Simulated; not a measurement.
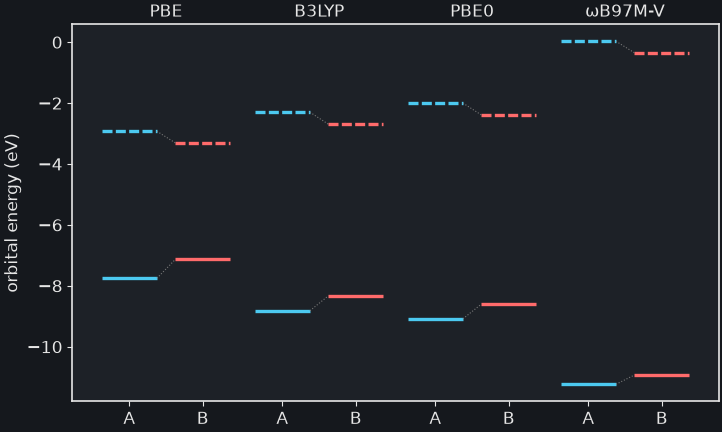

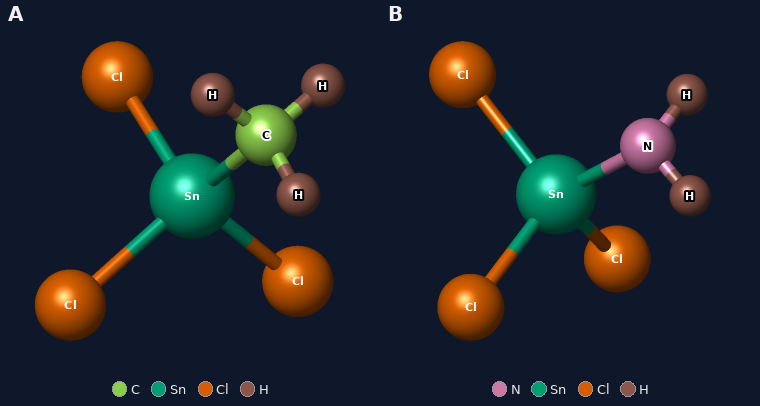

One change: A, CH₃Cl₃Sn (SMILES [CH3][Sn]([Cl])([Cl])[Cl]), becomes B, SnNH₂Cl₃ (SMILES [NH2][Sn]([Cl])([Cl])[Cl]). CH₃ on Sn is replaced by NH₂. HOMO (solid) and LUMO (dashed) computed in def2-TZVPP at PBE0-D4/def2-TZVP geometries, both minima by their frequencies, gas phase. Empty levels above zero depend strongly on the basis.

**What does the change do to HOMO and LUMO?**

PBE: the HOMO rises by 0.62 eV, the LUMO falls by 0.38 eV, and the separation goes from 4.83 to 3.83 eV. B3LYP: the HOMO rises by 0.49 eV, the LUMO falls by 0.39 eV, and the separation goes from 6.52 to 5.64 eV. PBE0: the HOMO rises by 0.48 eV, the LUMO falls by 0.39 eV, and the separation goes from 7.08 to 6.21 eV. ωB97M-V: the HOMO rises by 0.30 eV, the LUMO falls by 0.38 eV, and the separation goes from 11.27 to 10.58 eV.

**Do the functionals agree on the effect?**

They agree on the direction for both levels; the HOMO shift lies between 0.30 and 0.62 eV and the LUMO shift between −0.39 and −0.38 eV, while the separations themselves differ by up to 6.8 eV between functionals.

Known limits of this run: core potentials past krypton; spin-orbit coupling is left out, and with Sn it can shift these values.
